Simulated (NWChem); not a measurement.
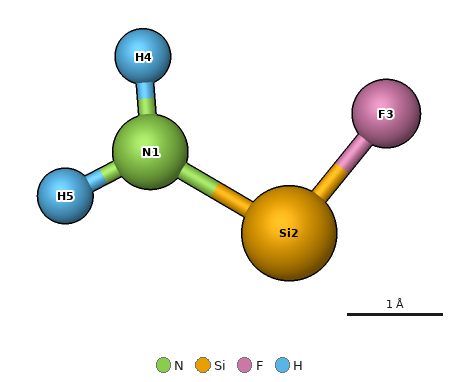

The input geometry (ball-and-stick view, seen on its broad side; atoms are numbered from 1 in the order of the input). Bond lengths as drawn: F–Si 1.62 Å, H–N 1.01 Å and N–Si 1.70 Å.

# Single-point calculation of SiNH₂F

- system: SiNH₂F, SMILES N[Si]F
- method: r2SCAN/6-31G*, RKS (NWChem 7.3.0)

The input
```
start fh2nsi
memory stack 880 mb heap 220 mb global 1100 mb

geometry units atomic noautosym nocenter noautoz
 N     -0.81500108     0.48154001    -0.61004139
 Si     0.23833226    -2.11437677     0.97014760
 F      2.93931781    -1.00926493     1.90820765
 H      0.14252314     2.12465688    -0.77973879
 H     -2.50517213     0.51744481    -1.48857506
end

basis spherical bse
 * library 6-31G*
end

dft
 xc r2scan
 grid fine
 convergence energy 1e-08
 maxiter 100
 mulliken
 print low
end

task dft energy
```

Launched with:
```bash
nwchem fh2nsi.nw > fh2nsi.out
```

What the program printed
```
Northwest Computational Chemistry Package (NWChem) 7.3.0
             --------------------------------------------------------

           Job information
           ---------------

    nwchem branch   = 7.3.0
    use scalapack   = T
    input           = fh2nsi.nw
    prefix          = fh2nsi.
    data base       = ./fh2nsi.db
    status          = startup
    nproc           =        1

           Memory information
           ------------------

    heap     =     28835840 doubles =      220.0 Mbytes
    stack    =    115343357 doubles =      880.0 Mbytes
    global   =    144179200 doubles =     1100.0 Mbytes (distinct from heap & stack)
    total    =    288358397 doubles =     2200.0 Mbytes
    verify   = yes
    hardfail = no

           Directory information
           ---------------------

  0 permanent = .
  0 scratch   = .

                                NWChem Input Module
                                -------------------

                             Geometry "geometry" -> ""
                             -------------------------

 Output coordinates in a.u. (scale by  1.000000000 to convert to a.u.)

  No.       Tag          Charge          X              Y              Z
 ---- ---------------- ---------- -------------- -------------- --------------
    1 N                    7.0000    -0.81500108     0.48154001    -0.61004139
    2 Si                  14.0000     0.23833226    -2.11437677     0.97014760
    3 F                    9.0000     2.93931781    -1.00926493     1.90820765
    4 H                    1.0000     0.14252314     2.12465688    -0.77973879
    5 H                    1.0000    -2.50517213     0.51744481    -1.48857506

      Atomic Mass
      -----------

      N                 14.003070
      Si                27.976930
      F                 18.998400
      H                  1.007825

 Effective nuclear repulsion energy (a.u.)     101.7763935364

            Nuclear Dipole moment (a.u.)
            ----------------------------
        X                 Y               Z
 ---------------- ---------------- ----------------
    21.7228553800   -32.6717773900    24.2173316700

            XYZ format geometry
            -------------------
     5
 geometry
 N                    -0.43128003     0.25482002    -0.32282002
 Si                    0.12612001    -1.11888008     0.51338004
 F                     1.55542011    -0.53408004     1.00978007
 H                     0.07542000     1.12432008    -0.41262003
 H                    -1.32568010     0.27382002    -0.78772006

 ==============================================================================
                                internuclear distances
 ------------------------------------------------------------------------------
       center one      |      center two      | atomic units |       a.u.
 ------------------------------------------------------------------------------
    2 Si               |   1 N                |     3.21641  |     3.21641
    3 F                |   2 Si               |     3.06538  |     3.06538
    4 H                |   1 N                |     1.90931  |     1.90931
    5 H                |   1 N                |     1.90520  |     1.90520
 ------------------------------------------------------------------------------
                         number of included internuclear distances:          4
 ==============================================================================

 ==============================================================================
                                 internuclear angles
 ------------------------------------------------------------------------------
        center 1       |       center 2       |       center 3       |  degrees
 ------------------------------------------------------------------------------
    2 Si               |   1 N                |   4 H                |   125.03
    2 Si               |   1 N                |   5 H                |   122.16
    4 H                |   1 N                |   5 H                |   112.81
    1 N                |   2 Si               |   3 F                |    98.51
 ------------------------------------------------------------------------------
                            number of included internuclear angles:          4
 ==============================================================================

 Summary of "ao basis" -> "" (spherical)
 ------------------------------------------------------------------------------
       Tag                 Description            Shells   Functions and Types
 ---------------- ------------------------------  ------  ---------------------
 *                           6-31G*                   on all atoms

                                 NWChem DFT Module
                                 -----------------

                      Basis "ao basis" -> "ao basis" (spherical)
                      -----
  [basis functions not shown]

 Summary of "ao basis" -> "ao basis" (spherical)
 ------------------------------------------------------------------------------
       Tag                 Description            Shells   Functions and Types
 ---------------- ------------------------------  ------  ---------------------
 N                           6-31G*                  6       14   3s2p1d
 Si                          6-31G*                  8       18   4s3p1d
 F                           6-31G*                  6       14   3s2p1d
 H                           6-31G*                  2        2   2s

  Caching 1-el integrals
   Time after variat. SCF:      0.1

     ---------------------------------------------
      Total Density - Mulliken Population Analysis
     ---------------------------------------------

    Atom       Charge   Shell Charges
 -----------   ------   -------------------------------------------------------
    1 N    7     8.19   2.00  0.83  2.67  0.79  1.88  0.01
    2 Si  14    13.05   2.00  2.00  5.97  1.10  0.87  0.73  0.24  0.14
    3 F    9     9.64   2.00  0.96  3.49  1.00  2.20  0.01
    4 H    1     0.57   0.41  0.16
    5 H    1     0.56   0.41  0.15
   Time prior to 1st pass:      0.1

           Memory utilization after 1st SCF pass:
           Heap Space remaining (MW):        0.00                  56
          Stack Space remaining (MW):      115.34           115342932

   convergence    iter        energy       DeltaE   RMS-Dens  Diis-err    time
 ---------------- ----- ----------------- --------- --------- ---------  ------
 d= 0,ls=0.0,diis     1   -445.1560168417 -5.47D+02  2.36D-02  5.71D-01     0.4
 d= 0,ls=0.0,diis     2   -445.0383109328  1.18D-01  1.41D-02  1.85D+00     0.7
 d= 0,ls=0.0,diis     3   -445.2177856576 -1.79D-01  1.61D-03  1.43D-02     1.0
 d= 0,ls=0.0,diis     4   -445.2181018266 -3.16D-04  1.15D-03  7.76D-03     1.3
 d= 0,ls=0.0,diis     5   -445.2189226262 -8.21D-04  2.89D-04  4.26D-04     1.6
  Resetting Diis
 d= 0,ls=0.0,diis     6   -445.2189774511 -5.48D-05  4.62D-05  4.07D-06     1.9
 d= 0,ls=0.0,diis     7   -445.2189780911 -6.40D-07  1.54D-05  1.88D-07     2.2
 d= 0,ls=0.0,diis     8   -445.2189780858  5.40D-09  7.29D-06  2.82D-07     2.5

         Total DFT energy =     -445.218978085751
      One electron energy =     -819.054280919149
           Coulomb energy =      311.059280083836
    Exchange-Corr. energy =      -39.000370786839
 Nuclear repulsion energy =      101.776393536400

 Numeric. integr. density =       31.999999796054

     Total iterative time =      2.4s

     ---------------------------------------------
      Total Density - Mulliken Population Analysis
     ---------------------------------------------

    Atom       Charge   Shell Charges
 -----------   ------   -------------------------------------------------------
    1 N    7     7.88   2.00  0.79  2.51  0.84  1.74  0.01
    2 Si  14    13.42   2.00  2.00  5.96  1.08  1.23  0.68  0.28  0.20
    3 F    9     9.42   2.00  0.93  3.30  1.03  2.15  0.01
    4 H    1     0.64   0.49  0.14
    5 H    1     0.64   0.50  0.14

     -------------------------------------------
      Total Density - Lowdin Population Analysis
     -------------------------------------------

    Atom       Charge   Shell Charges
 -----------   ------   -------------------------------------------------------
    1 N    7     7.60   1.99  0.73  2.36  0.57  1.92  0.03
    2 Si  14    13.64   2.00  1.99  5.87  0.87  1.29  0.73  0.59  0.31
    3 F    9     9.28   1.99  0.94  3.19  0.86  2.29  0.02
    4 H    1     0.74   0.46  0.28
    5 H    1     0.74   0.46  0.27

 Task  times  cpu:        2.5s     wall:        2.5s
 Total times  cpu:        2.5s     wall:        2.5s
```

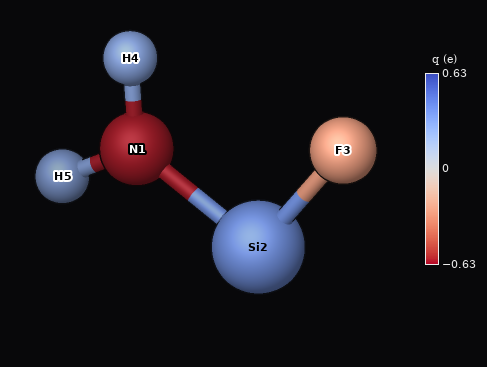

Löwdin charges, as the colour of each atom (ball-and-stick view, seen at a tilt; atoms are numbered from 1 in the order of the input). By element: N −0.60, Si +0.36, F −0.28 and H +0.26 e.

Results in brief

- outcome: converged
- total energy: −445.218978 hartree
- hardware: 1 thread of AMD EPYC (Zen 5), 16 GiB of memory available, shared host
- wall time: 3 s
- peak memory: 0.11 GiB
